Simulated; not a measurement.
# WSi₂N₄ monolayer: electron bands in an electric field

WSi₂N₄ monolayer, a = 2.890 Å in the plane. Calculated with the PBE functional (a plane-wave cutoff of 420 eV and 18 × 18 × 1 k-points). The field stands at right angles to the layer. Each panel has its zero at its own valence-band top.

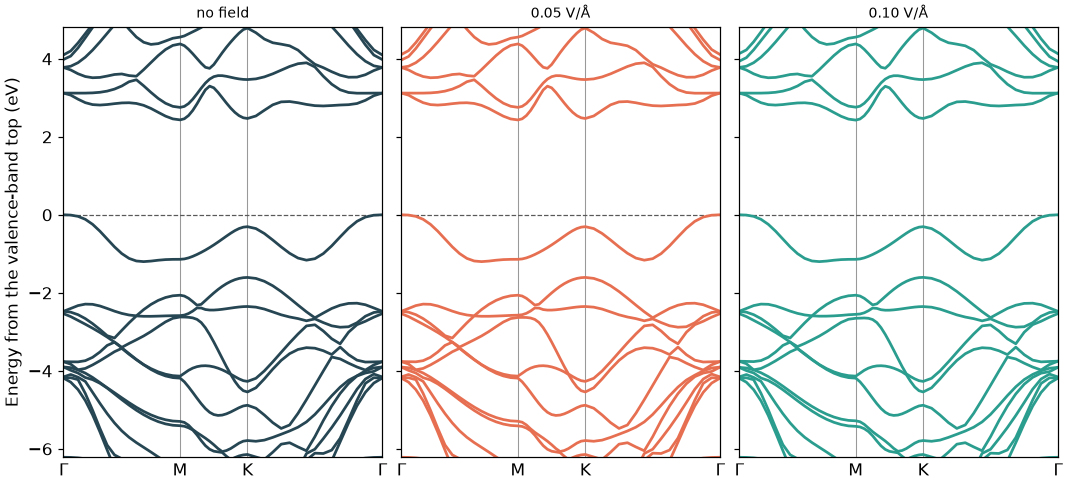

| field | gap on the path (eV) | smallest vertical gap (eV) | valence top | conduction bottom |
| --- | --- | --- | --- | --- |
| no field | 2.43 | 2.77 | Γ | M |
| 0.05 V/Å | 2.43 | 2.77 | Γ | M |
| 0.10 V/Å | 2.43 | 2.77 | Γ | M |

The gap on this path changes by less than 0.01 eV. Gaps from PBE tend to fall short of measured ones, often by a third or more. Spin–orbit coupling is left out.

What the underlying runs cost (PBE-D3(BJ), Si2WN4, 7 atoms, k-mesh 18×18×1, cutoff 420 eV), all on 4 threads of AMD EPYC 9R45 (Zen 5), shared host:

| run | runs | wall time |
| --- | --- | --- |
| SCF, bands and DOS | 1 | 15 s |
| SCF and bands | 2 | 4.5 to 4.6 s each |
